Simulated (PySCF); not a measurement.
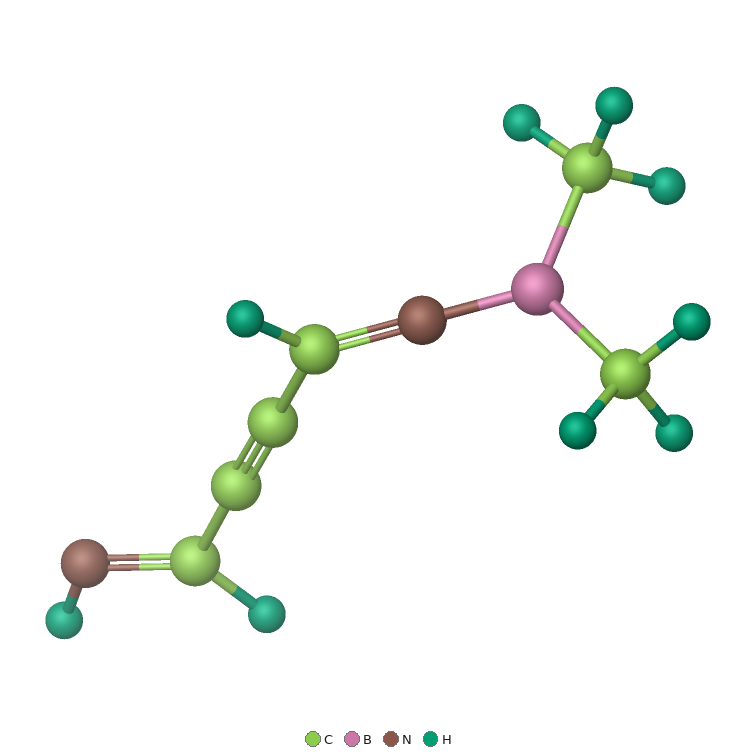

The geometry was computed by an optimisation with GFN2-xTB. No frequency run is at hand to confirm it as a minimum. Properties computed with PBE0/pcSseg-1, gas phase (PySCF 2.14.0).

> What is the HOMO energy (Kohn–Sham orbital)?

−7.58 eV.

> Give the LUMO energy (Kohn–Sham orbital) at this level.

−2.36 eV.

> What is the dipole moment?

1.57 D.

The geometry is semi-empirical. Around B such bond lengths and angles can be off by a tenth of an ångström or more and by several degrees, and values that hang on the shape move with them.

Cost: the PBE0/pcSseg-1 NMR shielding run behind this (18 atoms in its input) took 42 s on one thread of Arm Neoverse V1, with a peak memory of 0.85 GiB. The host was shared, so the time is rough.
